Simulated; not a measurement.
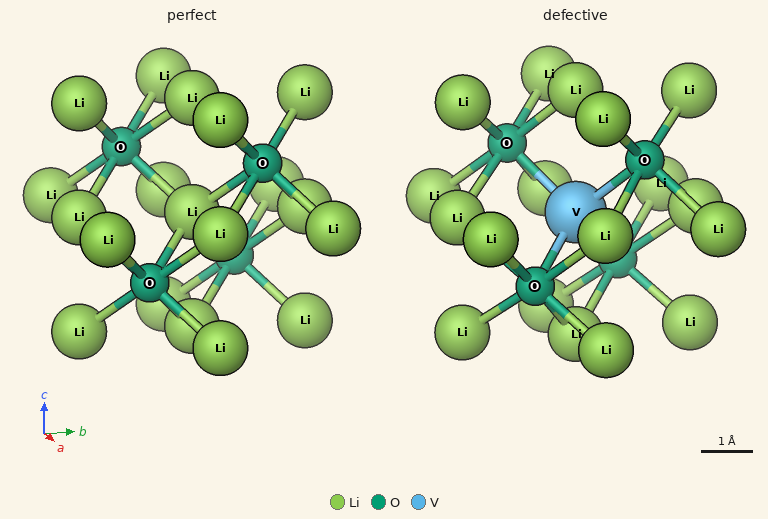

Left: perfect Li$_{2}$O. Right: the same region with one point defect, after relaxing the atoms in a supercell of 96 sites. The picture is a ball-and-stick view of the atoms within 3.3 Å of one point, seen slightly off an axis.

Computed with DFT, PBEsol, PAW, plane waves. Settings: plane-wave cutoff 420 eV; k-point mesh 1 × 1 × 1; mesh shifted by (0.25, 0.25, 0.25); collinear spin. Fermi-Dirac smearing of 0.01 eV. A uniform background neutralises the charged cell. The axes drawn are those of the host's conventional cell.

What kind of defect was made?

Answer. A lithium atom is replaced by vanadium.

The charge state of the cell is +1.

How does the lattice respond?

Answer. In the host the Li atom has 4 O at 1.98 Å, 6 Li at 2.29 Å; the V atom ends with 4 O at 1.99 to 2.00 Å. Of the host's atoms, a lithium atom moves furthest from its site, by 0.16 Å. The cell's net moment is 3.00 μB.

Limits of the set-up: the cell is charged, on a uniform background, and energies carry no finite-size correction.

The PBEsol relaxation behind this (96 atoms in its input) took 8.4 s on one NVIDIA GB200 GPU, with 8 threads of Arm Neoverse V2. The machine was shared, so the time is rough. The program was a development build.
